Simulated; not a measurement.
Consider ZnCdTeSe (zincblende [001] superlattice) (Pmm2).

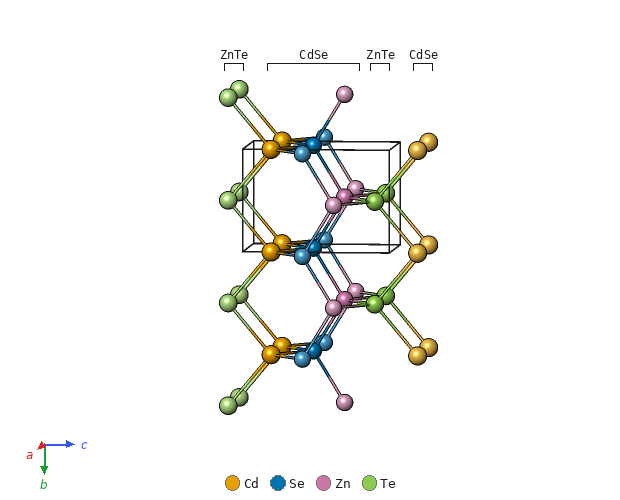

The structure (cadmium orange, selenium blue, zinc pink, tellurium green). 1×2×1 cells are drawn. Some periodic images of atoms are drawn too.

The structure was built from a prototype and need not be the compound's stable phase.

Symmetry: Pmm2, No. 25, orthorhombic system. The conventional cell has a = 4.207 Å, b = 4.255 Å, c = 6.018 Å, α = 90.00°, β = 90.00°, γ = 90.00°. Cd has 2 Se at 2.61 Å and 2 Te at 2.74 Å nearest. Nearest to Se lie 2 Zn at 2.46 Å and 2 Cd at 2.61 Å. Zn has 2 Se at 2.46 Å and 2 Te at 2.58 Å nearest. Te has 2 Zn at 2.58 Å and 2 Cd at 2.74 Å nearest. It derives from CdSe. Farther neighbours and most contacts between anions are not listed.

```
Cd Se Zn Te
1.0
     4.25538    0.00000    0.00000
     0.00000    4.20684    0.00000
     0.00000    0.00000    6.01779
Cd Se Zn Te
1 1 1 1
Direct
  0.00000 0.00000 0.14390
  0.50000 0.00000 0.39477
  0.50000 0.50000 0.60813
  0.00000 0.50000 0.85155
```

The structure was relaxed with LDA. The runs that relaxed it are not among those shown. Spin-orbit coupling is left out unless a run names it. PAW set soft_2, made with PBE.

Gaps computed with an electronic-structure code without a self-energy: LDA 0.48 eV and LDA+SOC 0.31 eV.

Q: Estimate the G0W0@LDA gap with 4×4×4 mesh, 321 empty bands, screening to 120 eV, default PAW files.

About 1.26 eV: on its mesh the run moves the gap from 0.47 eV by +0.79 eV. Spin-orbit coupling is not in that value; its −0.16 eV at the LDA level would bring it to about 1.09 eV. Bands and cutoff are finite, so the gap is not at the basis limit. The miss can reach some tenths of an eV and take either sign; the mesh is an error of its own. The 4×4×4 mesh is coarse for this cell (its supercell is 17 Å along the shortest edge). The RPA ε∞ on it, from the LDA start, is 15.63, 24.55 and 41.69; such meshes misread the long-range screening, most where the gap is narrow. The RPA ε∞ on this mesh reaches over 25; with a narrow direct gap a coarse mesh can overstate it, and the correction is then too small. The many-body steps are scalar-relativistic: spin-orbit coupling is not in them.

Wall times of the underlying runs (ZnCdTeSe, 4 atoms, cutoff 420 eV), all on 1 × NVIDIA H100 80GB HBM3 (shared by up to 6 runs) with 3 threads of AMD EPYC 7R13 (Zen 3), shared host:

| run | level | k-mesh | empty bands | screening cutoff | frequencies | wall time |
| --- | --- | --- | --- | --- | --- | --- |
| SCF and bands | LDA | 6×6×4 | – | – | – | 7 s |
| G0W0 | LDA | 4×4×4 | 321 | 120 eV | contour deformation | 42 s |
| SCF and bands | LDA, spin-orbit | 6×6×4 | – | – | – | 16 s |

[Paths, hosts, dates, memory and timing lines, banners, echoed tables and standing remarks are left out of the program output.]

[Logs are printed without paths, hosts, clocks, repeated set-up lines and the standing remarks that a program may print on its own settings, such as how far it seeks lower states.]

[Runs of the session that timed out or met a known fault of the program may be left out.]

[Cells called generated may have been cut or substituted from an entry of the Crystallography Open Database or the Materials Project.]

[Hosts, paths, dates, database ids (printed as entryN), source tags and the programs' standing remarks are cut or masked in the printed files.]
